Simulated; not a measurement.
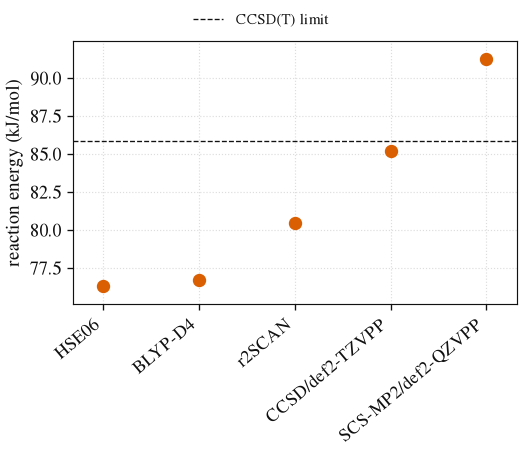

Electronic reaction energy of SiPNH₆O (OPN[SiH3]) + C₂H₈OSi (CC[SiH2]O) → SiPH₅O₂ (O[SiH2]PO) + C₂H₉NSi (CCN[SiH3]) (SMILES in brackets) at several levels (functionals in def2-TZVPP unless a basis is named), isolated molecules at PBE0-D4 triple-zeta geometries, minima by their frequencies, no zero-point or thermal terms. The line is frozen-core CCSD(T) at the basis limit (MP2 extrapolated from triple and quadruple zeta, plus CCSD(T) less MP2 in a smaller set). No dispersion term is added to HSE06 and r2SCAN. The distance of CCSD/def2-TZVPP and SCS-MP2/def2-QZVPP to the limit includes basis error.

### Which level comes closest to the line (CCSD(T) limit), and which misses most?

Closest CCSD/def2-TZVPP (85.2 kJ/mol), against 85.8 kJ/mol; farthest HSE06 (76.3 kJ/mol).

### What range do the values span, the line included?

From 76.3 kJ/mol (HSE06) to 91.2 kJ/mol (SCS-MP2/def2-QZVPP).

Caveats: one conformer of each flexible molecule.
